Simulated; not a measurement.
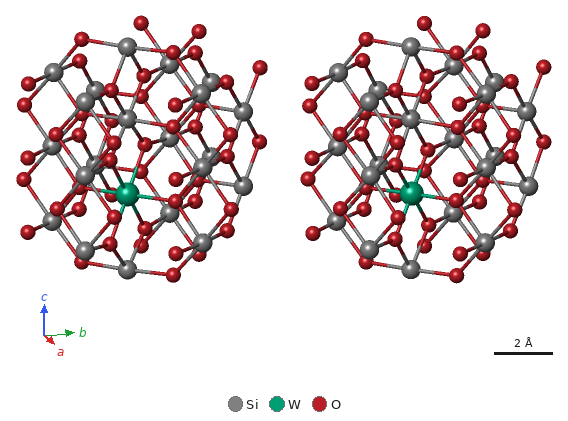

Two geometries of a defect cell of composition Si23WO48, drawn at one scale. One is the start of a relaxation, the other its converged end. The picture is a ball-and-stick view of the atoms within 5.0 Å of the atom that moves most (axes of the cell of the calculation (origin shifted)), seen slightly off an axis.

These are results of DFT, PBEsol, PAW, plane waves, not measurements. (plane-wave cutoff 420 eV; k-point mesh 1 × 1 × 1; mesh shifted by (0.25, 0.25, 0.25); collinear spin; atoms relaxed in a fixed cell; force threshold 0.03 eV/Å; at most 80 steps)

### Which one is relaxed?

The left one is the relaxed one. The atoms of the start lie slightly off their symmetric places, so part of the fall in energy undoes that. The largest move is that of an O atom, 0.20 Å along [−1 1 3]. Largest moves by element: O 0.20 Å, Si 0.07 Å, W 0.04 Å. The cell stays as it was. Among the contacts that change: O–W 1.743 → 1.953 Å, O–W 1.795 → 1.953 Å, O–W 1.786 → 1.926 Å, O–W 1.850 → 1.953 Å. Among the angles between lasting bonds that change: O–Si–O 80.3° → 91.3°, Si–O–Si 130.4° → 140.6°, Si–O–Si 130.8° → 140.6°. After 4 geometry steps the energy has fallen by 4.490 eV per cell of the calculation. The largest force component goes from 8.4 to 0.0062 eV/Å. The program noted that the starting moments weren't kept. The run may lie on a higher electronic state than the lowest, so the end point isn't shown to be the ground-state structure. The run took 8.7 s on 1 × NVIDIA GB200 with 8 threads of Arm Neoverse-V2, peak memory 2 GiB.

Limits of the set-up: the periodic images lie only 8.0 Å apart, so the values are limited by the cell's size.
